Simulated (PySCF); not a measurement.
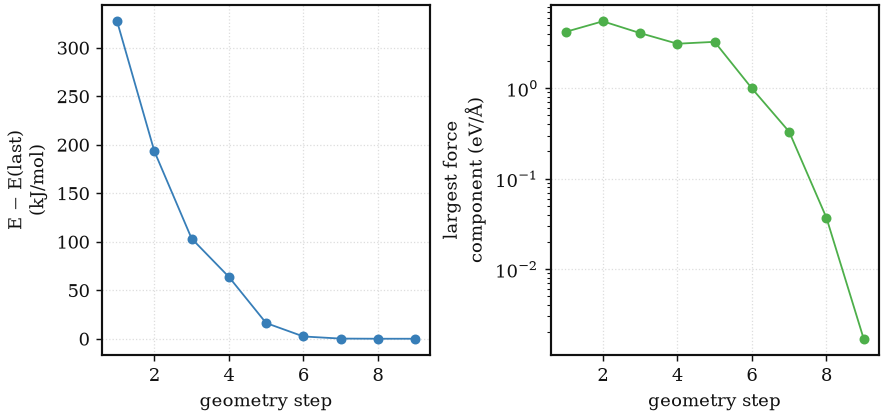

History of a geometry optimisation. The start has point group C2v, which is kept, and the end D3h. A held symmetry can leave a saddle point.

MnO3- molecule (charge −1); RKS-based PBE, Mn def2-SVPD, O def2-SVPD; non-relativistic Hamiltonian; density fitting in PySCF 2.14.0.

> How did the optimisation end?

The optimisation met its thresholds at geometry 9, counting the start as the first. The energy fell by about 330 kJ/mol from the first step to the last. The largest force component goes from about 4.2 eV/Å at the start to 1.7 × 10⁻³ eV/Å at the end.

> By which step was nine tenths of the energy gained?

By step 5 of 9.

Cost: the PySCF run behind this (4 atoms in its input) took 32 s of wall time on 2 threads of Arm Neoverse N1. The host was shared with other jobs, which can slow a run.
